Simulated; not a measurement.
# The gap of InSe/InSe/InSe (GaSe type multilayer): a ladder of methods and an error budget, part 2 of 2

The study climbs from cheap functionals to G0W0 on InSe/InSe/InSe (GaSe type multilayer) and then asks what each convergence step is worth.

Density functionals, hybrids, G0W0, plane waves, PAW. Known limits of the many-body steps: not at the basis limit; coarse mesh for a sheet; no spin-orbit coupling.

So far. Step 3 (PBEsol bands): The gap is indirect, with the least direct gap 0.09 eV higher. Step 4 (PBEsol+SOC): The gap stands −0.02 eV against PBEsol.

## 5. HSE06

HSE06 mixes in a quarter of exact exchange at short range. Exchange couples all pairs of k points, which makes a full band path dear, so levels are read on the mesh and at chosen points.

This step: DFT, HSE06, plane waves, PAW.

input.yaml

```yaml
crystal:
  lattice:
    - [3.9546242821, 0.0, 0.0]
    - [-1.9773121411, 3.4248050907, 0.0]
    - [0.0, 0.0, 66.5]
  atoms:
    - { symbol: In, position: [0.3333333333, 0.6666666667, 0.3980441747] }
    - { symbol: In, position: [0.3333333333, 0.6666666667, 0.3566614305] }
    - { symbol: Se, position: [0.6666666667, 0.3333333333, 0.4174935535] }
    - { symbol: Se, position: [0.6666666667, 0.3333333333, 0.3371525813] }
    - { symbol: In, position: [0.6666666667, 0.3333333333, 0.5206742294] }
    - { symbol: In, position: [0.6666666667, 0.3333333333, 0.4793257706] }
    - { symbol: Se, position: [0.3333333333, 0.6666666667, 0.540106907] }
    - { symbol: Se, position: [0.3333333333, 0.6666666667, 0.459893093] }
    - { symbol: In, position: [0.3333333333, 0.6666666667, 0.6433385695] }
    - { symbol: In, position: [0.3333333333, 0.6666666667, 0.6019558253] }
    - { symbol: Se, position: [0.6666666667, 0.3333333333, 0.6628474187] }
    - { symbol: Se, position: [0.6666666667, 0.3333333333, 0.5825064465] }
  periodic: [true, true, false]
kpoints:
  mp_grid: { grid: [6, 6, 1] }
  band_path:
    path:
      - [0.0, 0.0, 0.0]
      - [0.5, 0.0, 0.0]
      - [0.3333333333, 0.3333333333, 0.0]
      - [0.1, 0.0, 0.0]
    npoints: 1
hamiltonian:
  xc: hse06
scf:
  occupations: { method: fixed }
  n_extra_bands: 8
output:
  eigenvalues: true
  write_density: true
  write_potential: true
  elf: true
  volumetric_format: npy
```

On the command line:

```console
$ dft run input.yaml --threads 3 --pin off --max-ram 92160MiB --backend cuda --events-out ev --progress --plain --runs-dir out --devices 1 --max-vram 13GiB
```

Numbers of over 12 decimals in the logs are rounded to 6 here.

Log:

```text
[...]
GPUs: using 1 of 1 available (devices: 1).
[...]
davidson cushion auto → on  (no smearing: the cushion is to keep the highest requested band from converging to the state above it; pin scf.eigensolver.cushion to override)
[...]
GPU FFT provider: cuFFT
GPU libraries: cuBLAS 13.8.2, cuFFT 12.4.0, cuSOLVER 12.3.4
Crystal: 12 atoms, lattice volume = 900.664 Å³
Basis set: ecut = 420 eV, 17827 PW (Γ)
[...]
k-point 0: bands = [... 83 lower, -6.8373, -6.8373, -6.6253, -5.9794, -4.1954, -3.6860, -3.1273, -2.5896, ... 4 higher]
  k-point 1: bands = [... 83 lower, -7.1228, -6.8110, -6.4110, -6.0395, -3.0370, -2.8641, -2.6234, -2.1991, ... 4 higher]
  k-point 2: bands = [... 83 lower, -7.6400, -7.0407, -6.9275, -6.8426, -3.5890, -3.3251, -3.1179, -2.9923, ... 4 higher]
  k-point 6: bands = [... 83 lower, -8.0830, -7.6038, -7.4826, -7.4105, -3.7414, -3.4700, -3.1833, -2.4408, ... 4 higher]
  the weakly bound empty levels are not read free of the cell's end (exact_exchange)
[key lines of the parts left out:]
Free energy (F): -66440.574285 eV
Fermi energy:    -5.979445 eV
```

It took 2.9 min on 1 × NVIDIA H100 80GB HBM3 (shared by 6 runs) with 3 threads of AMD EPYC 7R13 (Zen 3), shared host; peak memory 3.5 GiB; 5.4 min of CPU time.

This step gave:

- gap: 1.739 eV
- valence top at: k = (0.100, 0.000, 0.000)
- conduction bottom at: Γ
- least direct gap: 1.784 eV
- ionisation potential (top face): 5.934 eV
- electron affinity (top face): 4.195 eV

The gap stands +0.83 eV against PBEsol.

## 6. G0W0, 6×6×1 mesh, 479 empty bands, screening to 38 eV

Now the one-shot GW correction: screening in the RPA, then the self-energy of the levels asked for.

This step: G0W0 on PBEsol, plane waves, PAW.

input.yaml: that of step 5 with these lines changed.

```diff
@@ -21,19 +21,11 @@
   mp_grid: { grid: [6, 6, 1] }
-  band_path:
-    path:
-      - [0.0, 0.0, 0.0]
-      - [0.5, 0.0, 0.0]
-      - [0.3333333333, 0.3333333333, 0.0]
-      - [0.1, 0.0, 0.0]
-    npoints: 1
 hamiltonian:
-  xc: hse06
+  xc: pbesol
 scf:
   occupations: { method: fixed }
-  n_extra_bands: 8
-output:
-  eigenvalues: true
-  write_density: true
-  write_potential: true
-  elf: true
-  volumetric_format: npy
+gw:
+  n_empty_bands: 479
+  ecut_chi: 38
+  qp_bands: [v4, c4]
+  qp_kpoints: band_edges
+  screening: { model: contour_deformation }
```

Log:

```text
GPUs: using 1 of 1 available (devices: 1).
[...]
GPU FFT provider: cuFFT
GPU libraries: cuBLAS 13.8.2, cuFFT 12.4.0, cuSOLVER 12.3.4
Crystal: 12 atoms, lattice volume = 900.664 Å³
Basis set: ecut = 420 eV, 17827 PW (Γ)
Bands: 105, of which v1, the nominal top of the filled ones, is band 87 counted from 1 (86 counted from 0)
Symmetry: 12 space group operations
[...]
k-points: 7 of 36 (time reversal used)
[...]
0    91     -3.0181    -8.5710    -3.4307   -12.8447  0.7804    -2.1627    -2.1751  root
[...]
6    88     -3.8818    -6.8203    -3.0722   -10.2970  0.7832    -3.4742    -3.4773  root
     6    89     -3.6114    -7.0845    -3.0916   -10.6265  0.7757    -3.1554    -3.1611  root
     6    90     -3.3269    -7.4822    -3.1575   -11.1125  0.7722    -2.8468    -2.8541  root
     6    91     -2.8354    -9.7659    -3.3954   -14.0733  0.7689    -1.8968    -1.9234  root
[key lines of the parts left out:]
SCF converged after 10 iterations
Free energy (F): -65703.332120 eV
Fermi energy:    -5.553966 eV
```

Wall time 86 s (1 × NVIDIA H100 80GB HBM3 (shared by 6 runs) with 3 threads); peak memory 3 GiB.

This step gave:

```
bands summed                                 : 566
plane waves in the screening matrix          : 397
G0W0 gap on the mesh                         : 1.588 eV
k of the valence top                         : 0, 0, 0
k of the conduction bottom                   : 0, 0, 0
starting gap on the mesh                     : 0.9948 eV
least direct G0W0 gap on the computed points : 1.588 eV
```

The gap on the mesh goes from 0.99 eV to 1.59 eV, a correction of +0.59 eV. Between the two edge states, bare exchange in place of the xc potential would open the gap by 4.33 eV, and correlation takes back 3.74 eV. The start differs from the 0.91 eV found before because this mesh misses an edge.

## 7. G0W0, 6×6×1 mesh, 1197 empty bands, screening to 70 eV

Another rung: the empty bands reach about as high as the screening cutoff, so the two stay in balance.

input.yaml: that of step 6 with these lines changed.

```diff
@@ -25,5 +25,6 @@
   occupations: { method: fixed }
+  convergence: { dr2_threshold: 1.0e-10 }
 gw:
-  n_empty_bands: 479
-  ecut_chi: 38
+  n_empty_bands: 1197
+  ecut_chi: 70.0
   qp_bands: [v4, c4]
```

Log:

```text
GPUs: using 1 of 1 available (devices: 1).
[...]
GPU FFT provider: cuFFT
GPU libraries: cuBLAS 13.8.2, cuFFT 12.4.0, cuSOLVER 12.3.4
Crystal: 12 atoms, lattice volume = 900.664 Å³
Basis set: ecut = 420 eV, 17827 PW (Γ)
Bands: 105, of which v1, the nominal top of the filled ones, is band 87 counted from 1 (86 counted from 0)
Symmetry: 12 space group operations
[...]
k-points: 7 of 36 (time reversal used)
[...]
GPU buffer pool allocated for 328050 grid points (all kernels)
[...]
SCF iter   1: F=—  HF=-65703.376412 eV  |F-HF|=—  |Δ(HF+E_count)|=         —  Δρ=2.72e-3  dr2=2.26e-1  ethr=1.77e-3  ⟨swp⟩=6.6  Hψ=2683  notcnv=0  defer=108
[...]
SCF iter  15: F=-65703.332120 eV  HF=-65703.332120 eV  |F-HF|=1.85e-9  |Δ(HF+E_count)|=   1.05e-9  Δρ=1.66e-8  dr2=1.64e-11  ethr=1.00e-12  ⟨swp⟩=19.4  Hψ=4004  notcnv=0
SCF 1 converged in 15 iterations: F = -65703.332120 eV  dr2 = 1.64e-11
[...]
G₀W₀ screening: q 1/7
[... further progress lines ...]
SCF converged after 15 iterations
Free energy (F): -65703.332120 eV
[...]
Internal energy: -65703.332120 eV  (E = F + TS)
E sigma→0 (E₀):  -65703.332120 eV
Fermi energy:    -5.553932 eV
[...]
--- Band table (eV; the first three rows and the last of 7) ---
  k-point 0: bands = [... 83 lower, -6.2522, -6.2522, -6.1823, -5.5572, -4.5592, -3.9989, -3.4715, -3.0181, ... 14 higher]
  k-point 1: bands = [... 83 lower, -6.5156, -6.2770, -5.9013, -5.5539, -3.4120, -3.2384, -3.0104, -2.5547, ... 14 higher]
  k-point 2: bands = [... 83 lower, -6.9917, -6.5123, -6.3917, -6.3045, -3.8162, -3.5801, -3.4696, -3.2953, ... 14 higher]
  k-point 6: bands = [... 83 lower, -7.3873, -7.0318, -6.8957, -6.8272, -3.8818, -3.6114, -3.3268, -2.8354, ... 14 higher]
  ° read free of the cell's end (the report's vacuum.weakly_bound_levels)
[...]
bands read: the sum over 1284 bands ends inside a degenerate multiplet in 1 slot, whose members it reads at an even weight; the widest, k=0: bands 1284 to 1285 (counted from 1) at 1/2 each
[...]
`?` marks the rows in doubt; gw_qp.tsv's column doubts and the gw_qp event give each row's grounds
[...]
0    84     -6.2522   -18.1651     1.7587   -16.0232  0.7506    -6.6387    -6.6354  root
     0    85     -6.2522   -18.1651     1.7587   -16.0232  0.7506    -6.6387    -6.6354  root
     0    86     -6.1823   -15.3570     1.1510   -13.8156  0.7433    -6.5764    -6.5726  root ?
     0    87     -5.5572   -15.2913     0.8395   -14.2413  0.7585    -5.7684    -5.7676  root
     0    88     -4.5592   -10.7307    -2.8796   -14.0119  0.7801    -4.1554    -4.1576  root
     0    89     -3.9989   -10.6735    -2.9236   -14.1217  0.7691    -3.4819    -3.4744  root
     0    90     -3.4715   -10.4618    -3.2461   -14.2837  0.7659    -2.8986    -2.8958  root
     0    91     -3.0181    -8.5710    -3.6774   -12.8447  0.7783    -2.4213    -2.4217  root
     1    84     -6.5156   -17.9766     1.8255   -15.7449  0.7487    -6.9257    -6.9218  root
     1    85     -6.2770   -15.7170     1.4614   -13.8016  0.7463    -6.7390    -6.7309  root
     1    86     -5.9013   -16.1100     1.3395   -14.3565  0.7494    -6.3205    -6.3153  root
     1    87     -5.5539   -16.3703     1.1959   -14.8318  0.7568    -5.8986    -5.8964  root
     1    88     -3.4120   -11.0444    -3.2760   -14.9006  0.7688    -2.8253    -2.8319  root
     1    89     -3.2384   -10.7633    -3.3521   -14.7184  0.7631    -2.6244    -2.6354  root
     1    90     -3.0104   -10.7982    -3.4982   -14.9137  0.7626    -2.3790    -2.3930  root
     1    91     -2.5547    -7.6796    -3.7965   -11.9732  0.7774    -2.0492    -2.0576  root
     2    84     -6.9917   -17.6848     1.9664   -15.2739  0.7435    -7.4412    -7.4362  root
     2    85     -6.5123   -15.5934     1.4141   -13.7365  0.7479    -6.9604    -6.9550  root
     2    86     -6.3917   -15.7210     1.3955   -13.8693  0.7466    -6.8535    -6.8479  root
     2    87     -6.3045   -15.7884     1.3632   -13.9911  0.7516    -6.7432    -6.7386  root
     2    88     -3.8162    -7.3998    -3.3655   -11.1308  0.7838    -3.4483    -3.4508  root
     2    89     -3.5801    -8.4821    -3.4017   -12.3361  0.7760    -3.1230    -3.1279  root
     2    90     -3.4696    -9.1791    -3.4396   -13.1236  0.7729    -2.9580    -2.9646  root
     2    91     -3.2953    -9.4047    -3.4913   -13.4501  0.7670    -2.7311    -2.7413  root
     3    84     -7.2825   -17.4513     2.0511   -14.9265  0.7366    -7.7634    -7.7561  root
[...]
6    84     -7.3873   -16.9136     2.2562   -14.1478  0.7111    -7.9001    -7.8969  root
     6    85     -7.0318   -15.2094     1.4248   -13.2894  0.7488    -7.5352    -7.5270  root
     6    86     -6.8957   -15.7741     1.5372   -13.7704  0.7474    -7.3684    -7.3621  root
     6    87     -6.8272   -15.8400     1.5199   -13.8719  0.7519    -7.2803    -7.2754  root
     6    88     -3.8818    -6.8203    -3.2111   -10.2970  0.7825    -3.6150    -3.6163  root
     6    89     -3.6114    -7.0845    -3.2357   -10.6265  0.7748    -3.3028    -3.3051  root
     6    90     -3.3268    -7.4822    -3.3097   -11.1125  0.7711    -3.0034    -3.0063  root
     6    91     -2.8354    -9.7659    -3.7072   -14.0733  0.7664    -2.2250    -2.2351  root
```

The job ended after 3.9 min (1 × NVIDIA H100 80GB HBM3 (shared by 6 runs) with 3 threads; peak memory 6.4 GiB; 5.9 min of CPU time).

Numbers from this step:

| Property | Result |
| --- | --- |
| bands summed | 1284 |
| plane waves in the screening matrix | 1237 |
| q-points in the mesh | 36 |
| G0W0 gap on the mesh | 1.610 eV |
| k of the valence top | 0, 0, 0 |
| k of the conduction bottom | 0, 0, 0 |
| starting gap on the mesh | 0.9948 eV |
| Z at the valence top | 0.7585 |
| Z at the conduction bottom | 0.7801 |
| least direct G0W0 gap on the computed points | 1.610 eV |

Against the run with 6×6×1 mesh, 479 empty bands, screening to 38 eV, the gap moves by +0.02 eV.

Limits: finite bands, cutoff and mesh; coarse mesh for a sheet; no spin-orbit coupling. v1 is the top filled band, c1 the lowest empty one. The levels before and after the correction (eV, zero at the valence-band top of each column):

```
           conduction bottom  valence top
Kohn-Sham               0.99         0.00
     G0W0               1.61         0.00
```

```
             level  occupation  energy (eV)
Kohn-Sham  Γ v4-v3           2       -0.698
Kohn-Sham     Γ v2           2       -0.628
Kohn-Sham     Γ v1           2       -0.003
Kohn-Sham     Γ c1           0        0.995
Kohn-Sham     Γ c2           0        1.555
Kohn-Sham     Γ c3           0        2.082
Kohn-Sham     Γ c4           0        2.536
     G0W0  Γ v4-v3           2       -0.868
     G0W0     Γ v2           2       -0.805
     G0W0     Γ v1           2        0.000
     G0W0     Γ c1           0        1.610
     G0W0     Γ c2           0        2.293
     G0W0     Γ c3           0        2.872
     G0W0     Γ c4           0        3.346
```

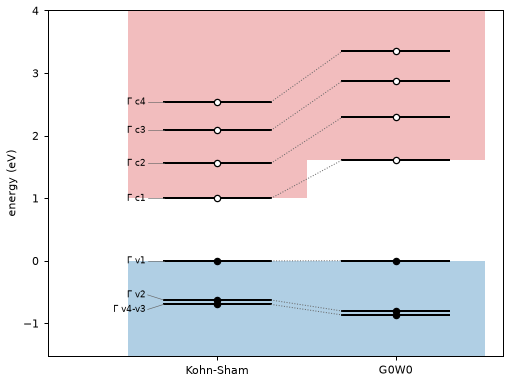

Levels before and after the correction. Shaded: valence and conduction bands. Filled marks are occupied levels, open marks empty ones.

The parts of the quasiparticle energy at the two band edges (eV; QP = start + Σx + Σc − Vxc):

```
       run               edge  start      Σx     Σc     Vxc     Z     QP
 566 bands        valence top  -5.56  -15.29   1.13  -14.24  0.76  -5.48
 566 bands  conduction bottom  -4.56  -10.73  -2.61  -14.01  0.78  -3.89
1284 bands        valence top  -5.56  -15.29   0.84  -14.24  0.76  -5.77
1284 bands  conduction bottom  -4.56  -10.73  -2.88  -14.01  0.78  -4.16
```

## 8. The ladder

Times are wall times on 1 × NVIDIA H100 80GB HBM3 (shared by 6 runs) with 3 threads of AMD EPYC 7R13 (Zen 3), shared host, good to a factor of about two. G0W0 rows are gaps on the mesh, lowered by the amount that the mesh misses the start's edges, a rough step that assumes the same correction there.

```
                         level  gap (eV)  least direct gap (eV)     time
                        PBEsol      0.91                   1.00     13 s
                    PBEsol+SOC      0.89                   0.97     15 s
                         HSE06      1.74                   1.78  2.9 min
 G0W0@PBEsol (479 empty bands)      1.50                      -     86 s
G0W0@PBEsol (1197 empty bands)      1.53                      -  3.9 min
```

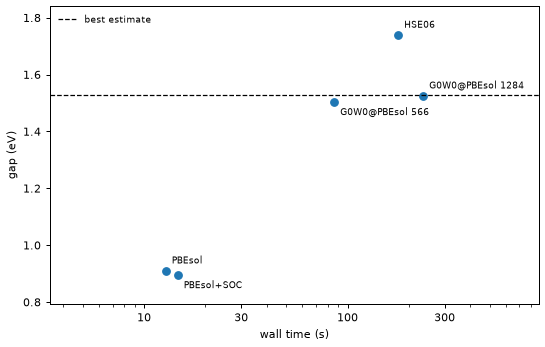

Result against wall time.

## 9. Adding up the best estimate

```
                                                                   term      eV  running total (eV)
                                             G0W0 on the mesh, top rung   1.610               1.610
to the limit, by a line in one over the bands through the two top rungs  +0.018               1.628
                                                band edges off the mesh  −0.085               1.543
                                         spin-orbit change, from PBEsol  −0.016               1.527
```

## 10. Results

```json
{
  "PBEsol gap": "0.91 eV, indirect",
  "HSE06": "1.74 eV",
  "G0W0, top rung on the mesh": "1.61 eV",
  "best estimate, G0W0@PBEsol with spin-orbit change": "1.53 eV",
  "GW settings of the top rung": "6×6×1 mesh, 1197 empty bands, screening to 70 eV",
  "known limits": "one-shot GW, static lattice; one k mesh, untested; coarse mesh for a sheet"
}
```

**Reading.** The best estimate for G0W0@PBEsol is 1.53 eV, indirect by PBEsol+SOC, against 0.89 eV at the start (both with spin-orbit coupling). The limit rests on the two highest rungs, unchecked by another pair. The term for edges off the mesh assumes that the correction there equals that on the mesh, which is rough. Among the functionals HSE06 comes nearest: +0.20 eV from the estimate without its spin-orbit term (1.54 eV). All runs took 9.4 min, 57 % of it in G0W0. The mesh in the plane is coarse for a sheet; gap and any exciton binding can still move on denser ones.

[Paths, hosts, dates, memory and timing lines, banners, echoed tables and standing remarks are left out of the program output.]

[Logs are printed without paths, hosts, clocks, repeated set-up lines and the standing remarks that a program may print on its own settings, such as how far it seeks lower states.]

[Runs of the session that timed out or met a known fault of the program may be left out.]

[Cells called generated may have been cut or substituted from an entry of the Crystallography Open Database or the Materials Project.]

[Hosts, paths, dates, database ids (printed as entryN), source tags and the programs' standing remarks are cut or masked in the printed files.]
